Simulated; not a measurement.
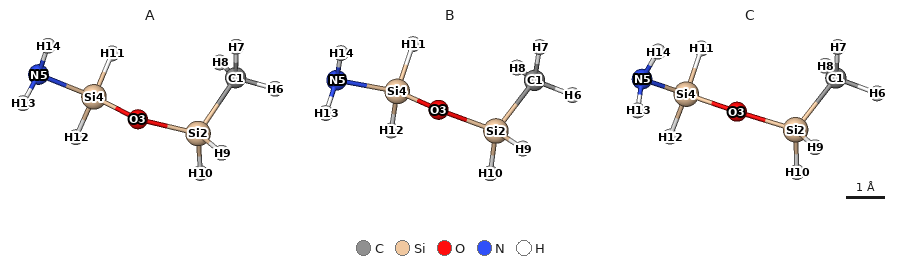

3 geometries from one relaxation of CH9NOSi2, in shuffled order. The picture is a ball-and-stick view, seen at a tilt.

The run was meant to prepare an end point of a later path (torsion) calculation, from a guessed geometry; whether the relaxed structure still is that end point isn't judged here.

The calculation used RKS PBE-D4/STO-3G. (no spin polarisation; force threshold 0.015 eV/Å; at most 40 steps)

**Order the frames from highest to lowest energy.**

C, A, B. They are steps 0, 3, 13, at +1.146 eV, +0.063 eV relative to the last. H12 moves most after the best rigid fit: 0.59 Å. By element the largest moves are H 0.59 Å, O 0.52 Å, Si 0.33 Å, N 0.23 Å, C 0.16 Å. Among the contacts that change: Si4–N5 1.619 → 1.784 Å, Si2–O3 1.632 → 1.714 Å, Si4–H11 1.535 → 1.464 Å, C1–H6 1.170 → 1.103 Å. Among the angles between lasting bonds that change: Si2–O3–Si4 142.7° → 114.8°, O3–Si4–H11 107.3° → 111.7°, Si4–N5–H13 104.3° → 108.3°. After 13 geometry steps the energy has fallen by 1.146 eV. Largest force component: 7.7 eV/Å at the start, 0.01 eV/Å at the end. Cost: 20 s on 1 thread of AMD EPYC 9R45 96-Core Processor (Zen 5), with other jobs on the host, peak memory 0.17 GiB.

Limits of the set-up: STO-3G is a minimal basis, so the numbers are rough.
